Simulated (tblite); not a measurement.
## Geometry relaxation, with input and output: C4H11N

System: C4H11N, SMILES CCN(C)C.
Method: GFN2-xTB geometry optimisation, gas phase (tblite 0.8.0).

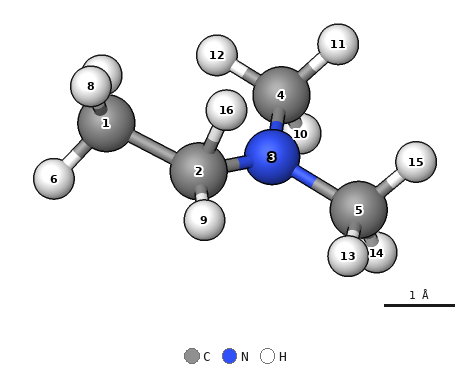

Fig. 1: The structure as given in the input (ball-and-stick view, seen at a tilt; atoms are numbered from 1 in the order of the input). Bond lengths as drawn: C–C 1.50 Å, C–H 1.08 to 1.14 Å and C–N 1.28 to 1.48 Å.

## Input file
```
{"job": {"kind": "relax", "xc": "GFN2-xTB", "basis": "xTB"}, "charge": 0, "multiplicity": 1}
C      1.932500    -0.497500    -0.565000
C      0.754600     0.425500    -0.502300
N     -0.365400     0.196000     0.067900
C     -0.774300    -1.017300     0.718100
C     -1.428900     1.226400     0.055900
H      2.190800    -0.593200    -1.629600
H      1.767300    -1.479700    -0.138300
H      2.789100     0.005700    -0.066200
H      0.891300     1.400900    -0.937100
H     -1.658000    -1.455700     0.232000
H     -1.055700    -0.797700     1.768600
H      0.031900    -1.769400     0.737000
H     -1.074500     2.130700    -0.451600
H     -2.300700     0.832600    -0.486700
H     -1.712600     1.495900     1.078600
H      1.066600     0.768900     0.540900
```

The first line tells a small driver script what to run in tblite; the rest is the geometry in Å.

Run on 1 CPU thread, shared host.

Launched with:
```bash
OMP_NUM_THREADS=1 python <driver script> task.json out
```

## The program's output
```
step      E/eV     max force
  0    -461.29959   14.545
  1    -462.69853    6.934
  2    -463.52809    4.072
  3    -464.23668    2.138
  4    -464.42743    1.133
  5    -464.55286    0.662
  6    -464.61836    0.656
  7    -464.66700    0.652
  8    -464.71660    0.625
  9    -464.75155    0.457
 10    -464.77309    0.404
 11    -464.78994    0.399
 12    -464.80401    0.307
 13    -464.81518    0.238
 14    -464.82566    0.241
 15    -464.83568    0.323
 16    -464.84488    0.284
 17    -464.85301    0.226
 18    -464.86111    0.232
 19    -464.87054    0.307
 20    -464.87997    0.334
 21    -464.88818    0.224
 22    -464.89643    0.265
 23    -464.90563    0.296
 24    -464.91701    0.403
 25    -464.92950    0.398
 26    -464.94063    0.234
 27    -464.94863    0.175
 28    -464.95478    0.202
 29    -464.96122    0.250
 30    -464.96786    0.206
 31    -464.97346    0.191
 32    -464.97763    0.169
 33    -464.98127    0.211
 34    -464.98511    0.176
 35    -464.98868    0.111
 36    -464.99029    0.097
 37    -464.99143    0.091
 38    -464.99270    0.088
 39    -464.99426    0.106
 40    -464.99560    0.082
 41    -464.99641    0.056
 42    -464.99690    0.057
 43    -464.99732    0.051
 44    -464.99769    0.046
 45    -464.99793    0.029
 46    -464.99804    0.021
 47    -464.99810    0.023
 48    -464.99816    0.021
 49    -464.99820    0.017
 50    -464.99824    0.015
 51    -464.99826    0.014
 52    -464.99829    0.017
 53    -464.99833    0.017
 54    -464.99839    0.019
 55    -464.99845    0.021
 56    -464.99851    0.023
 57    -464.99857    0.020
 58    -464.99861    0.013
 59    -464.99864    0.013
 60    -464.99867    0.015
 61    -464.99869    0.014
 62    -464.99871    0.015
 63    -464.99875    0.017
 64    -464.99878    0.017
 65    -464.99883    0.020
 66    -464.99889    0.024
 67    -464.99898    0.028
 68    -464.99910    0.026
 69    -464.99921    0.023
 70    -464.99929    0.020
 71    -464.99934    0.018
 72    -464.99939    0.021
 73    -464.99944    0.019
 74    -464.99948    0.014
 75    -464.99951    0.013
 76    -464.99954    0.018
 77    -464.99960    0.025
 78    -464.99969    0.028
 79    -464.99978    0.025
 80    -464.99984    0.017
 81    -464.99987    0.015
 82    -464.99989    0.011
 83    -464.99991    0.009
```

## Trajectory as extended XYZ (Å, eV, eV/Å), 7 of the 84 frames kept, from step=0 to step=83
```
16
Properties=species:S:1:pos:R:3:forces:R:3 step=0 energy=-461.29959
C     1.9325   -0.4975   -0.5650    1.1700  -0.5080  -2.2370
C     0.7546    0.4255   -0.5023    9.1690   3.8500   3.0040
N    -0.3654    0.1960    0.0679  -14.1290  -3.2000   1.2950
C    -0.7743   -1.0173    0.7181    0.0970   0.0280   0.0260
C    -1.4289    1.2264    0.0559    0.7680  -0.9800  -0.4790
H     2.1908   -0.5932   -1.6296    0.3400  -0.5640   0.1260
H     1.7673   -1.4797   -0.1383    0.0200   0.1340  -0.0150
H     2.7891    0.0057   -0.0662   -0.4080  -0.6910  -0.4470
H     0.8913    1.4009   -0.9371   -0.3960  -0.2580  -1.6830
H    -1.6580   -1.4557    0.2320   -0.0010  -0.1750   0.0320
H    -1.0557   -0.7977    1.7686    0.0990  -0.0580  -0.2000
H     0.0319   -1.7694    0.7370   -0.4070   0.4410  -0.0880
H    -1.0745    2.1307   -0.4516   -0.0260  -0.3220   0.1050
H    -2.3007    0.8326   -0.4867   -0.1160   0.2440   0.1780
H    -1.7126    1.4959    1.0786    0.0060  -0.1360  -0.0210
H     1.0666    0.7689    0.5409    3.8140   2.1950   0.4040
16
Properties=species:S:1:pos:R:3:forces:R:3 step=14 energy=-464.82566
C     1.9526   -0.4748   -0.5544   -0.0440   0.0600  -0.0390
C     0.8863    0.5642   -0.1921   -0.0820  -0.0160   0.2000
N    -0.4942    0.0717   -0.2152    0.1520   0.0990   0.0580
C    -0.8069   -1.0240    0.6861    0.0060   0.0490  -0.0730
C    -1.4366    1.1584   -0.0079   -0.0240  -0.0420  -0.0650
H     2.0028   -0.5557   -1.6367    0.0290  -0.1780   0.0080
H     1.7505   -1.4619   -0.1392   -0.0150   0.1760  -0.0430
H     2.9307   -0.1598   -0.1848   -0.1680   0.0500  -0.0760
H     0.9251    1.3556   -0.9510    0.0360  -0.0320   0.1230
H    -1.7027   -1.5276    0.3068    0.0720   0.0950   0.0960
H    -1.0100   -0.6896    1.7233    0.1330  -0.0540  -0.1940
H     0.0035   -1.7517    0.6998   -0.1150   0.0780   0.0340
H    -1.0848    2.0660   -0.5007   -0.0250  -0.0950   0.0320
H    -2.3954    0.8857   -0.4538    0.0030  -0.0510   0.0830
H    -1.6022    1.3790    1.0642    0.0870   0.0180  -0.1850
H     1.1355    1.0367    0.7778   -0.0460  -0.1570   0.0420
16
Properties=species:S:1:pos:R:3:forces:R:3 step=28 energy=-464.95478
C     1.9306   -0.4512   -0.5648   -0.0280   0.0030   0.0350
C     0.8920    0.5562   -0.0771    0.0900  -0.0540  -0.0550
N    -0.4666    0.0801   -0.2841   -0.1620  -0.0940   0.0720
C    -0.7878   -0.9904    0.6393    0.0160  -0.0110  -0.0300
C    -1.4422    1.1363   -0.1023    0.0420   0.0070  -0.0300
H     1.8277   -0.6515   -1.6263   -0.0890   0.0430  -0.0240
H     1.8193   -1.3860   -0.0234    0.0770  -0.0500  -0.0550
H     2.9326   -0.0808   -0.3728    0.0420   0.1140  -0.0240
H     1.0020    1.5035   -0.6121    0.0420  -0.0790  -0.0700
H    -1.7576   -1.4157    0.3949   -0.1100   0.0710  -0.0490
H    -0.8129   -0.6214    1.6765   -0.0070  -0.0970   0.0890
H    -0.0550   -1.7841    0.5639    0.0630  -0.0940   0.0120
H    -1.2068    1.9782   -0.7457    0.0820   0.0990  -0.0300
H    -2.4319    0.7756   -0.3779    0.0090  -0.1100   0.0060
H    -1.4779    1.4717    0.9462   -0.0280   0.1500  -0.0180
H     1.0890    0.7516    0.9881   -0.0380   0.1030   0.1700
16
Properties=species:S:1:pos:R:3:forces:R:3 step=42 energy=-464.99690
C     1.9352   -0.4329   -0.5593    0.0240   0.0060  -0.0070
C     0.9000    0.5421   -0.0074    0.0250   0.0050   0.0010
N    -0.4586    0.0749   -0.2310    0.0220  -0.0030  -0.0260
C    -0.8097   -1.0168    0.6506   -0.0170  -0.0070   0.0050
C    -1.4269    1.1459   -0.1302   -0.0010  -0.0090  -0.0010
H     1.7243   -0.6374   -1.6056   -0.0070   0.0030   0.0090
H     1.9408   -1.3760   -0.0190   -0.0200   0.0380   0.0250
H     2.9252    0.0088   -0.4785    0.0200  -0.0030  -0.0160
H     1.0157    1.4926   -0.5361   -0.0310  -0.0090   0.0090
H    -1.8159   -1.3560    0.4110   -0.0230  -0.0080   0.0010
H    -0.7819   -0.7235    1.7131    0.0040  -0.0220   0.0140
H    -0.1259   -1.8483    0.4974    0.0010   0.0080   0.0120
H    -1.1898    1.9167   -0.8631    0.0120   0.0080   0.0440
H    -2.4159    0.7500   -0.3591    0.0060  -0.0030   0.0010
H    -1.4604    1.6008    0.8738    0.0140   0.0220  -0.0310
H     1.0980    0.7313    1.0656   -0.0290  -0.0280  -0.0400
16
Properties=species:S:1:pos:R:3:forces:R:3 step=55 energy=-464.99845
C     1.9387   -0.4281   -0.5603    0.0000   0.0080   0.0040
C     0.8988    0.5405   -0.0071   -0.0200  -0.0050  -0.0020
N    -0.4587    0.0695   -0.2330   -0.0140  -0.0050  -0.0020
C    -0.8140   -1.0213    0.6499    0.0000  -0.0050   0.0000
C    -1.4213    1.1458   -0.1319   -0.0060   0.0040  -0.0030
H     1.7174   -0.6472   -1.6016   -0.0070  -0.0040   0.0180
H     1.9520   -1.3612   -0.0035    0.0080   0.0110  -0.0020
H     2.9271    0.0207   -0.4973    0.0000  -0.0020   0.0000
H     1.0037    1.4954   -0.5289    0.0120  -0.0060  -0.0030
H    -1.8230   -1.3571    0.4135    0.0080   0.0100  -0.0010
H    -0.7808   -0.7327    1.7142   -0.0020  -0.0010  -0.0120
H    -0.1335   -1.8552    0.4946    0.0010   0.0040  -0.0010
H    -1.1793    1.9157   -0.8634    0.0040   0.0040   0.0020
H    -2.4131    0.7568   -0.3588    0.0000  -0.0020   0.0080
H    -1.4475    1.6076    0.8688    0.0000  -0.0080  -0.0020
H     1.0877    0.7226    1.0670    0.0180  -0.0040  -0.0040
16
Properties=species:S:1:pos:R:3:forces:R:3 step=69 energy=-464.99921
C     1.9415   -0.4314   -0.5525   -0.0090   0.0000   0.0090
C     0.8977    0.5407   -0.0132    0.0160   0.0160  -0.0050
N    -0.4605    0.0724   -0.2388    0.0090   0.0060  -0.0100
C    -0.8174   -1.0229    0.6373    0.0050   0.0000  -0.0080
C    -1.4211    1.1490   -0.1223    0.0000  -0.0010  -0.0050
H     1.7025   -0.6914   -1.5803   -0.0010  -0.0070   0.0160
H     1.9825   -1.3415    0.0394    0.0040  -0.0110  -0.0080
H     2.9232    0.0360   -0.5261   -0.0080  -0.0100  -0.0010
H     1.0066    1.4880   -0.5471   -0.0050   0.0180   0.0030
H    -1.8247   -1.3568    0.3935   -0.0130  -0.0050   0.0020
H    -0.7904   -0.7368    1.7016    0.0030  -0.0080   0.0140
H    -0.1363   -1.8553    0.4816    0.0180  -0.0080  -0.0040
H    -1.1803    1.9303   -0.8417    0.0130   0.0030  -0.0010
H    -2.4129    0.7634   -0.3540   -0.0120   0.0000   0.0080
H    -1.4448    1.5937    0.8859   -0.0070   0.0050   0.0000
H     1.0885    0.7346    1.0590   -0.0110   0.0010  -0.0110
16
Properties=species:S:1:pos:R:3:forces:R:3 step=83 energy=-464.99991
C     1.9371   -0.4379   -0.5387   -0.0010  -0.0010   0.0010
C     0.8975    0.5491   -0.0189   -0.0090   0.0000   0.0020
N    -0.4609    0.0805   -0.2434   -0.0020   0.0000   0.0010
C    -0.8115   -1.0266    0.6207   -0.0010  -0.0020   0.0010
C    -1.4223    1.1547   -0.1130    0.0000   0.0010   0.0000
H     1.6769   -0.7409   -1.5491    0.0010  -0.0020  -0.0040
H     1.9979   -1.3241    0.0870   -0.0010  -0.0010   0.0020
H     2.9163    0.0342   -0.5536    0.0030   0.0020   0.0040
H     1.0096    1.4887   -0.5663    0.0000   0.0010  -0.0020
H    -1.8176   -1.3631    0.3733    0.0030   0.0010   0.0070
H    -0.7855   -0.7543    1.6893    0.0020  -0.0030  -0.0070
H    -0.1249   -1.8530    0.4546   -0.0050   0.0010  -0.0040
H    -1.1790    1.9445   -0.8225   -0.0030   0.0020   0.0020
H    -2.4152    0.7731   -0.3486    0.0060  -0.0010   0.0020
H    -1.4469    1.5879    0.9006    0.0020  -0.0010  -0.0040
H     1.0827    0.7591    1.0509    0.0020   0.0020   0.0000
```

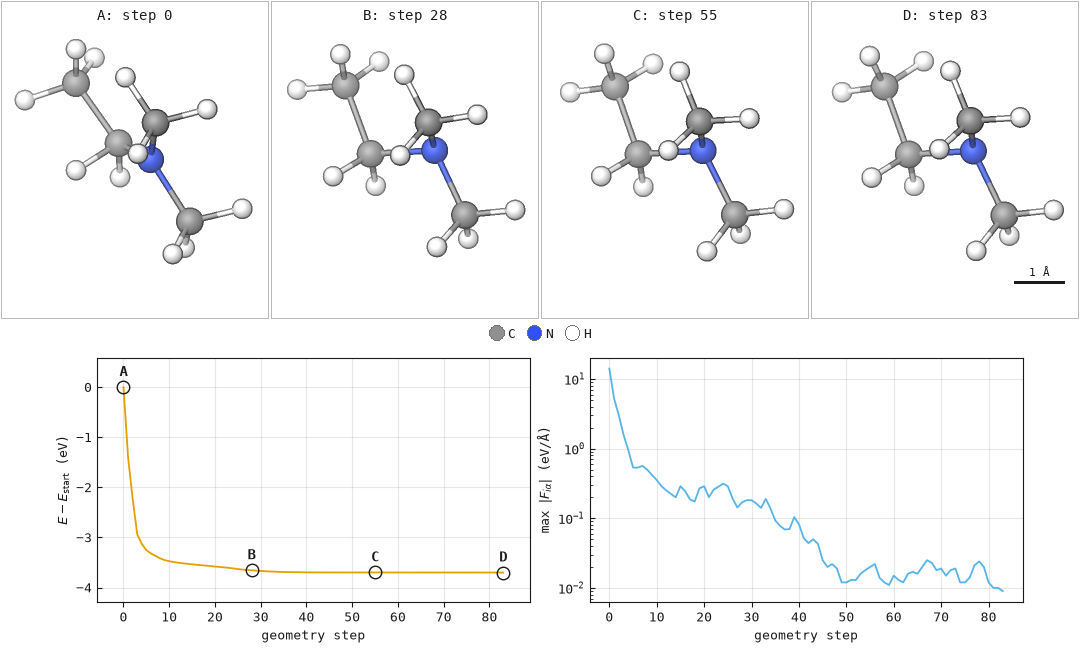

Fig. 2: Frames of the relaxation (ball-and-stick view, seen at a tilt) above the curves, on which the letters mark them (steps are counted from 0).

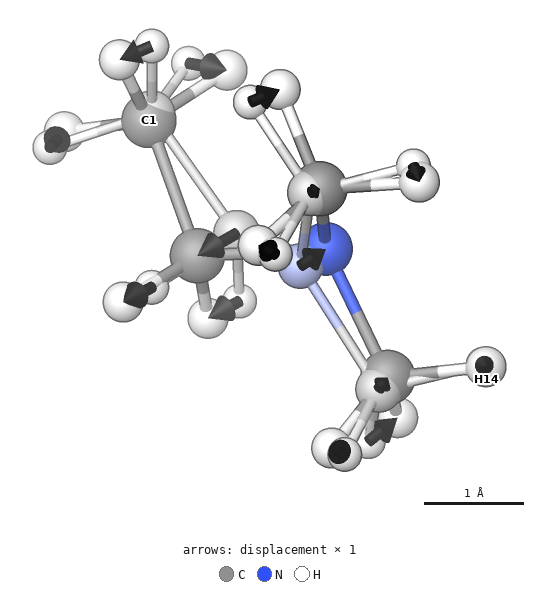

Fig. 3: Start (faint) and end (solid) with the displacements as black arrows, at true length (ball-and-stick view, seen at a tilt). The two geometries are laid on each other by the best rigid fit. Over 83 geometry steps the energy falls by 3.700 eV. The largest force component goes from 14 to 0.009 eV/Å. The largest moves after the best rigid fit, 0.53 Å, are those of C2 and H6. Largest moves by element: C 0.53 Å, H 0.53 Å, N 0.35 Å. Distances before and after: C2–N3 1.278 → 1.454 Å, C2–H16 1.142 → 1.106 Å, N3–C5 1.481 → 1.447 Å, C1–C2 1.498 → 1.525 Å. Among the angles that change: N3–C2–H16 83.4° → 111.5°, C1–C2–H16 90.5° → 109.8°, C2–N3–C4 127.1° → 112.4°. (Atoms are counted from 1 in the order of the input.)

## Key numbers

```tsv
quantity	value
outcome	converged
total energy	−464.9999 eV
wall time	0.64 s
peak memory	0.44 GiB
```

Hardware used: one thread of Arm Neoverse V1. The machine was shared with other jobs.
